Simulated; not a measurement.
## Tc of TiB2 in the AlB2 type from its phonons

What Tc do the phonons of TiB2 in the AlB2 type give, and how does it depend on μ*? The cell shown first is a relaxed one, from steps not shown here.

Main program and level: unnamed code; DFT PBEsol, scalar-relativistic, plane waves, PAW; PAW set soft_1.

**1. The cell after earlier relaxation steps**

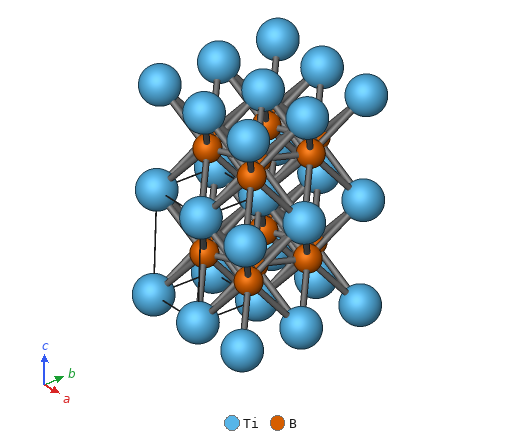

Start, viewed slightly off an axis; titanium blue, boron orange. 2×2×2 cells are drawn. Some periodic images of atoms are drawn too.

**2. Resistivity: q 3×3×2, k 9×9×8, scattering 12×12×12**

The run that gives the couplings also evaluates McMillan's and Allen and Dynes's formulas and, where asked, the Eliashberg equations, over a range of μ*.

Input file input.yaml:

```yaml
crystal:
  lattice:
    - [3.0167459521, 2.6671e-06, 0.0]
    - [-1.5083752859, 2.6125772977, 0.0]
    - [0.0, 0.0, 3.1863788401]
  atoms:
    - { symbol: Ti, position: [0.0, 0.0, 0.0] }
    - { symbol: B, position: [0.3333333333, 0.6666666667, 0.5] }
    - { symbol: B, position: [0.6666666667, 0.3333333333, 0.5] }
kpoints:
  mp_grid: { grid: [9, 9, 8] }
hamiltonian:
  xc: pbesol
  pseudopotentials: { kind: paw, paw: { folder: soft_1 }, xc_functional: pbe }
scf:
  occupations: { method: methfessel_paxton, width: 0.2 }
output:
  eigenvalues: true
phonons:
  method: dfpt
  qmesh: [3, 3, 2]
  temperatures: { t_max: 1000, t_step: 50 }
  qpath:
    path:
      - [[0.0, 0.0, 0.0], [0.5, 0.0, 0.0], [0.33333333, 0.33333333, 0.0], [0.0, 0.0, 0.0], [0.0, 0.0, 0.5], [0.5, 0.0, 0.5], [0.33333333, 0.33333333, 0.5], [0.0, 0.0, 0.5]]
      - [[0.5, 0.0, 0.5], [0.5, 0.0, 0.0]]
      - [[0.33333333, 0.33333333, 0.5], [0.33333333, 0.33333333, 0.0]]
    npoints: 10
  electrical_resistivity:
    mesh: [12, 12, 12]
    temperatures: [20.0, 50.0, 77.0, 100.0, 150.0, 200.0, 300.0, 400.0, 600.0, 800.0]
  superconductivity: { mesh: [12, 12, 12] }
```

Run with:

```console
$ dft run input.yaml --threads 4 --pin off --max-ram 12288MiB --backend cpu --events-out ev --progress --plain --runs-dir out
```

Numbers of over 12 decimals in the logs are rounded to 6 here.

Log:

```text
Warning: phonons: the dynamical matrix that this run interpolates holds no multipole term above the dipole-dipole one, and a site of this crystal is no centre of inversion, so its interpolated transverse optical and acoustic branches and sound speeds can stay off near Gamma, and the density of states and the thermodynamics with them. What a run solves at a wave vector of phonons.qpoints, Gamma apart, where the deck admits one, is free of this, and under fd what a larger phonons.supercell samples
Engine: dft, x86_64-unknown-linux-gnu
Pseudopotentials: kind: paw
Pseudopotential: Ti, paw, valence charge 12, recommended cutoff 420 eV (normal), soft_1/Ti.paw
Pseudopotential: B, paw, valence charge 3, recommended cutoff 420 eV (normal), soft_1/B.paw
Functional definition: PBEsol
  exchange = pbesol_x
  correlation = pbesol_c
Crystal: 3 atoms, lattice volume = 25.113 Å³
Basis set: ecut = 420 eV, 503 PW (Γ), exchange–correlation on 48×48×48 points (8 copies of the dense FFT grid, shifted against one another)
Bands: 13, of which v1, the nominal top of the filled ones, is band 9 counted from 1 (8 counted from 0)
Symmetry: 24 space group operations
k-points: 60 of 648
Non-local potential: Ti, projectors of the file, l = 0: 3, l = 1: 2, l = 2: 3, l = 3: 1
Non-local potential: B, projectors of the file, l = 0: 2, l = 1: 2, l = 2: 1
PAW form: soft (Blöchl's): semilocal exchange-correlation on the pseudo side does not see the compensation charge
PAW frozen core: Ti, regenerated for the run's functional, and the local potential with it (the file was generated under x = pbe(κ = 0.804, μ = 0.219515), c = pbe(β = 0.066725))
PAW frozen core: B, regenerated for the run's functional, and the local potential with it (the file was generated under x = pbe(κ = 0.804, μ = 0.219515), c = pbe(β = 0.066725))
PAW one-centre angular grid: Ti, 590 points (default); XC on 64 Gauss nodes
PAW one-centre angular grid: B, 110 points (default); XC on 64 Gauss nodes
Initial density: superposition of atomic densities (chi_scale 0.1, normalization cell, long waves kept (reshape's long-wave potential 0.00 eV rms))
Initial wavefunctions: pseudopotential atomic-orbital guess
Functional: x = pbesol(κ = 0.804, μ = 0.123457), c = pbesol(β = 0.046)
SCF iter   1: F=—  HF=-2783.785078 eV  |F-HF|=—  |Δ(HF+E_count)|=         —  Δρ=1.07e-1  dr2=4.55e0  ethr=3.10e-3  ⟨swp⟩=4.4  Hψ=3692  notcnv=0
preconditioner: auto → none  [metal: Δε(μ)=0.043 eV  Ē_g=9.576 eV  σ=0.200 eV  W_gap=0.18  n_scr=8 (ndim 8)  ℏωp=23.4 eV  f_vac=0.000  D(μ)=0.59/eV (n_scr^D=2)  sad-step TF]
SCF iter   2: F=—  HF=-2783.169298 eV  |F-HF|=—  |Δ(HF+E_count)|=   6.16e-1  S|Δr|=    0.00e0  Δρ=7.14e-2  dr2=2.17e0  ethr=3.10e-3  ⟨swp⟩=2.0  Hψ=1491  notcnv=0
SCF iter   3: F=—  HF=-2782.627715 eV  |F-HF|=—  |Δ(HF+E_count)|=   5.42e-1  S|Δr|=    0.00e0  Δρ=8.69e-3  dr2=2.32e-2  ethr=3.10e-3  ⟨swp⟩=3.0  Hψ=1532  notcnv=0
SCF iter   4: F=—  HF=-2782.625423 eV  |F-HF|=—  |Δ(HF+E_count)|=   2.29e-3  S|Δr|=    0.00e0  Δρ=1.07e-3  dr2=2.49e-4  ethr=1.29e-4  ⟨swp⟩=1.8  Hψ=1364  notcnv=0
SCF iter   5: F=—  HF=-2782.625459 eV  |F-HF|=—  |Δ(HF+E_count)|=   3.59e-5  S|Δr|=    0.00e0  Δρ=3.12e-4  dr2=3.79e-5  ethr=1.38e-6  ⟨swp⟩=2.0  Hψ=1082  notcnv=0
SCF iter   6: F=—  HF=-2782.625455 eV  |F-HF|=—  |Δ(HF+E_count)|=   4.66e-6  S|Δr|=    0.00e0  Δρ=8.24e-5  dr2=2.13e-6  ethr=2.11e-7  ⟨swp⟩=2.3  Hψ=1114  notcnv=0
SCF iter   7: F=—  HF=-2782.625451 eV  |F-HF|=—  |Δ(HF+E_count)|=   3.68e-6  S|Δr|=    0.00e0  Δρ=5.70e-6  dr2=6.00e-9  ethr=1.18e-8  ⟨swp⟩=2.7  Hψ=1160  notcnv=0
SCF iter   8: F=—  HF=-2782.625451 eV  |F-HF|=—  |Δ(HF+E_count)|=   3.58e-9  S|Δr|=    0.00e0  Δρ=1.02e-6  dr2=2.55e-10  ethr=3.33e-11  ⟨swp⟩=2.1  Hψ=1246  notcnv=0
SCF iter   9: F=—  HF=-2782.625451 eV  |F-HF|=—  |Δ(HF+E_count)|=  8.82e-11  S|Δr|=    0.00e0  Δρ=2.11e-7  dr2=1.48e-11  ethr=1.41e-12  ⟨swp⟩=2.8  Hψ=1306  notcnv=0
SCF iter  10: F=-2782.625451 eV  HF=-2782.625451 eV  |F-HF|=1.36e-12  |Δ(HF+E_count)|=  5.00e-12  S|Δr|=    0.00e0  Δρ=8.90e-9  dr2=3.26e-14  ethr=1.00e-12  ⟨swp⟩=4.7  Hψ=2723  notcnv=0
SCF 1 converged in 10 iterations: F = -2782.625451 eV  dr2 = 3.26e-14
  greatest PAW one-centre occupation: 0.998 electrons in one spin orbital (limit 2), on the Ti atom at site 0 (counted from 0), in its partial waves of l = 0
Initial density: read from a saved state, or passed on in memory by an earlier SCF of this step, an earlier step, the calling program or the single point that the run made first
[...]
eigensolver tolerance schedule: the retry pair's looser diagonalisation over-reported the residual by 431976.87 of it (diagonalisation noise at 0.26 of the residual, at the tolerance the schedule requests for it); recorded, not acted on — ethr = c·dr2/N_el stays at c = 1.0e-1
preconditioner: auto → none  [metal: Δε(μ)=0.027 eV  Ē_g=8.241 eV  σ=0.200 eV  W_gap=0.12  n_scr=8 (ndim 8)  ℏωp=23.4 eV  f_vac=0.000  D(μ)=0.51/eV (n_scr^D=0)]
[...]
SCF 2 converged in 2 iterations: F = -2782.625451 eV  dr2 = 1.77e-13
phonons: the bands overlap, so this run is a metal and interpolates without the dipole-dipole term. If the crystal is really an insulator or semiconductor, its LO-TO splitting is missing
NSCF: frozen V_eff on 60 k-points
NSCF: frozen V_eff on 205 k-points
DFPT response loops at q = (0, 0, 0) (fractional): preconditioner auto → Kerker (q_TF=auto, 2.581 Å⁻¹) (partly filled bands, converged f_vac=0.000); β = 1.00, the filter's whole step (`scf.mixing.beta` (0.50) is not read by the response loops under this deck's `scf.mixing.preconditioner`; to damp them name `kerker` or `kerker_dos`, under which they read `scf.mixing.beta`, and type it under 1.00, their step now; both keys bind the ground state too); Broyden in place of MSR1
NSCF: frozen V_eff on 410 k-points
DFPT response loops at q = (0, 0, -0.5) (fractional): mixed as the last ones told, above
NSCF: frozen V_eff on 810 k-points
DFPT response loops at q = (0, 0.333333, 0) (fractional): mixed as the last ones told, above
NSCF: frozen V_eff on 810 k-points
DFPT response loops at q = (0, 0.333333, -0.5) (fractional): mixed as the last ones told, above
NSCF: frozen V_eff on 810 k-points
DFPT response loops at q = (0.333333, 0.333333, 0) (fractional): mixed as the last ones told, above
NSCF: frozen V_eff on 810 k-points
DFPT response loops at q = (0.333333, 0.333333, -0.5) (fractional): mixed as the last ones told, above
SCF iter   1: F=—  HF=-2783.785078 eV  |F-HF|=—  |Δ(HF+E_count)|=         —  Δρ=1.07e-1  dr2=4.55e0  ethr=3.10e-3  ⟨swp⟩=4.4  Hψ=3692  notcnv=0
[...]
100.00     3.1772e-1              no     2.7721e-1     2.7721e-1     3.9875e-1       4.9760e-1         3.2014e-1
    150.00      1.3134e0              no      1.1628e0      1.1628e0      1.6147e0        1.6650e0          1.3073e0
    200.00      2.7934e0              no      2.4772e0      2.4772e0      3.4256e0        3.2326e0          2.7734e0
    300.00      6.3616e0              no      5.6464e0      5.6464e0      7.7922e0        6.8321e0          6.3226e0
    400.00      1.0094e1              no      8.9811e0      8.9811e0      1.2320e1        1.0538e1          1.0038e1
    600.00      1.7189e1              no      1.5381e1      1.5381e1      2.0803e1        1.7702e1          1.7085e1
    800.00      2.3761e1              no      2.1360e1      2.1360e1      2.8562e1        2.4628e1          2.3587e1
  mean free path at 20 K (of a tensor a third of its trace): 10999015 nm by what each carries, 4223294 by the Fermi surface alone
  mean free path at 50 K (of a tensor a third of its trace): 52639 nm by what each carries, 28743 by the Fermi surface alone
  Hall coefficient in a weak field at 50 K (a third of the trace): -5.178e-9 m³/C (as a tensor it moves by 11.2 % between the two finest meshes); by each state's relaxation time: -5.279e-9 m³/C; by a constant relaxation time: -3.015e-9 m³/C
  mean free path at 77 K (of a tensor a third of its trace): 4137 nm by what each carries, 2679 by the Fermi surface alone
  Hall coefficient in a weak field at 77 K (a third of the trace): -4.520e-9 m³/C (as a tensor it moves by 13.9 % between the two finest meshes); by each state's relaxation time: -4.550e-9 m³/C; by a constant relaxation time: -3.013e-9 m³/C
  mean free path at 100 K (of a tensor a third of its trace): 1153 nm by what each carries, 810 by the Fermi surface alone
  Hall coefficient in a weak field at 100 K (a third of the trace): -4.081e-9 m³/C (as a tensor it moves by 10.1 % between the two finest meshes); by each state's relaxation time: -4.076e-9 m³/C; by a constant relaxation time: -3.012e-9 m³/C
  mean free path at 150 K (of a tensor a third of its trace): 251 nm by what each carries, 195 by the Fermi surface alone
  Hall coefficient in a weak field at 150 K (a third of the trace): -3.503e-9 m³/C (as a tensor it moves by 3.5 % between the two finest meshes); by each state's relaxation time: -3.474e-9 m³/C; by a constant relaxation time: -3.014e-9 m³/C
  mean free path at 200 K (of a tensor a third of its trace): 111 nm by what each carries, 91.8 by the Fermi surface alone
  Hall coefficient in a weak field at 200 K (a third of the trace): -3.218e-9 m³/C (as a tensor it moves by 0.8 % between the two finest meshes); by each state's relaxation time: -3.184e-9 m³/C; by a constant relaxation time: -3.017e-9 m³/C
  mean free path at 300 K (of a tensor a third of its trace): 46.3 nm by what each carries, 40.3 by the Fermi surface alone
  Hall coefficient in a weak field at 300 K (a third of the trace): -2.983e-9 m³/C (as a tensor it moves by 3.1 % between the two finest meshes); by each state's relaxation time: -2.941e-9 m³/C; by a constant relaxation time: -3.016e-9 m³/C
  mean free path at 400 K (of a tensor a third of its trace): 28.4 nm by what each carries, 25.4 by the Fermi surface alone
  Hall coefficient in a weak field at 400 K (a third of the trace): -2.886e-9 m³/C (as a tensor it moves by 3.8 % between the two finest meshes); by each state's relaxation time: -2.838e-9 m³/C; by a constant relaxation time: -2.992e-9 m³/C
  mean free path at 600 K (of a tensor a third of its trace): 16.2 nm by what each carries, 14.9 by the Fermi surface alone
  Hall coefficient in a weak field at 600 K (a third of the trace): -2.743e-9 m³/C (as a tensor it moves by 4.2 % between the two finest meshes); by each state's relaxation time: -2.683e-9 m³/C; by a constant relaxation time: -2.862e-9 m³/C
  mean free path at 800 K (of a tensor a third of its trace): 11.5 nm by what each carries, 10.8 by the Fermi surface alone
  Hall coefficient in a weak field at 800 K (a third of the trace): -2.542e-9 m³/C (as a tensor it moves by 5.1 % between the two finest meshes); by each state's relaxation time: -2.472e-9 m³/C; by a constant relaxation time: -2.630e-9 m³/C
  the resistivity times a path that all electrons share, by the Fermi surface of the deck's mesh alone (a third of the trace): 2.561e-15 Ω·m²
  not converged in the mesh (λ; λ_tr; the resistivity at 20 K by 99.33 %; the resistivity at 50 K by 73.57 %; the resistivity at 77 K by 58.50 %; the resistivity at 100 K by 53.29 %; the resistivity at 150 K by 48.00 %; the resistivity at 200 K by 45.25 %; the resistivity at 300 K by 42.02 %; the resistivity at 400 K by 39.98 %; the resistivity at 600 K by 37.02 %; the resistivity at 800 K by 34.52 %): between neighb [...]
  vibrations of 18 cells: unjudged by the run; compare a larger repeat
  the changes of the potential over all sites missed a rigid shift's by 0.00 % (the site terms' by 0.04 %)
  between the force constants' wavevectors the phonons are obtained by Fourier interpolation alone: along a vector of fewer than three repeats the shortest translation of the supercell is 6.373 Å, and under 7.500 Å the phonon self-energy is left out by default: enlarge phonons.supercell (under dfpt, phonons.qmesh)
--- Superconductivity: potentials and phonons of a 3×3×2 supercell ---
           mesh         λ    ħω_log (meV)  μ* declared at (meV)
       12×12×12    0.0935          51.674               64.419
          6×6×6    0.0908          55.566               65.422
          3×3×3    0.0831          56.773               70.376
  λ by the species' shares of the modes' patterns: Ti 0.0485, B 0.0449
  with the Fermi level up to 114.3 meV (the hardest mode) off, states and modes as they are: density of states 0.1570 to 0.1889 /eV of one spin and cell, λ 0.0797 to 0.0935
  transition temperature on the deck's mesh (K), isotropic and anisotropic, restricted to the Fermi surface (FSR) and over the full bandwidth (FBW), and the last with the density of states resolved in a narrower window:
        μ*   McMillan   Allen–Dynes      iso. FSR      iso. FBW    aniso. FSR    aniso. FBW  narrow window
      0.08      0.000         0.000    none_found    none_found    none_found    none_found     none_found
      0.10          -             -    none_found    none_found    none_found    none_found     none_found
      0.12          -             -    none_found    none_found    none_found    none_found     none_found
      0.13          -             -    none_found    none_found    none_found    none_found     none_found
      0.14          -             -    none_found    none_found    none_found    none_found     none_found
      0.16          -             -    none_found    none_found    none_found    none_found     none_found
      0.20          -             -    none_found    none_found    none_found    none_found     none_found
  none_found: no transition down to 0.1 K
  isotope coefficients −∂ln Tc/∂ln M under μ* = 0.13, the force constants as they are, of the isotropic transitions restricted to the Fermi surface and over the full bandwidth: Ti - and -, B - and -
  not converged in the mesh (λ): between neighbouring meshes, the two finest first, λ moves by 2.87 % and 8.50 % and the anisotropic transition temperature over the full bandwidth at μ* = 0.13 by nothing (neither mesh has one) and nothing (neither mesh has one); converged means that the two finest part by at most 2.00 % and 5.00 %
  vibrations of 18 cells: unjudged by the run; compare a larger repeat
  the changes of the potential over all sites missed a rigid shift's by 0.00 % (the site terms' by 0.04 %)
  between the force constants' wavevectors the phonons are obtained by Fourier interpolation alone: along a vector of fewer than three repeats the shortest translation of the supercell is 6.373 Å, and under 7.500 Å the phonon self-energy is left out by default: enlarge phonons.supercell (under dfpt, phonons.qmesh)
[key lines of the parts left out:]
SCF converged after 10 iterations
Free energy (F): -2782.625451 eV
Fermi energy:    15.311715 eV
```

Wall time 69 s (4 threads of Intel Xeon at 2.60GHz (Ice Lake), shared host); peak memory 0.74 GiB; 4.2 min of CPU time.

This step gave:

* volume per atom: 8.371 Å³/atom
* metallic on mesh: yes
* gap on the k-mesh: 0 eV
* zero point energy: 0.3111 eV/cell
* share of imaginary modes in the plain interpolation between solved wavevectors: 0
* highest frequency, solved or plainly interpolated: 921.7 cm⁻¹
* Debye temperature (second moment): 1113 K
* resistivity at 300 K: 6.362 μΩ cm, mean of the axes
* coupling constant λ: 0.09347
* density of states at the Fermi level: 0.1889 states/eV a spin and cell
* log mean phonon energy ħω_log: 51.67 meV
* transport coupling constant λ_tr: 0.1005, 0.1005, 0.1032 (xx, yy, zz)
* Drude plasma energy: 3.576, 3.576, 3.068 eV (xx, yy, zz)
* resistivity times mean free path: 22.86, 22.86, 31.12 × 10⁻¹⁶ Ω m² (xx, yy, zz)
* second-moment phonon energy ħω₂: 64.42 meV

An empty cell: under 1 mK by a formula, or no transition down to the floor of the Eliashberg search. Transition temperatures:

```
  μ*  McMillan Tc (K)  Allen–Dynes Tc (K)
0.08                -                   -
 0.1                -                   -
0.12                -                   -
0.13                -                   -
0.14                -                   -
0.16                -                   -
 0.2                -                   -
```

[end of part 1 of 2]

[Logs are printed without paths, hosts, clocks, repeated set-up lines and the standing remarks that a program may print on its own settings, such as how far it seeks lower states.]

[Hosts, paths, dates, database ids (printed as entryN), source tags and the programs' standing remarks are cut or masked in the printed files.]
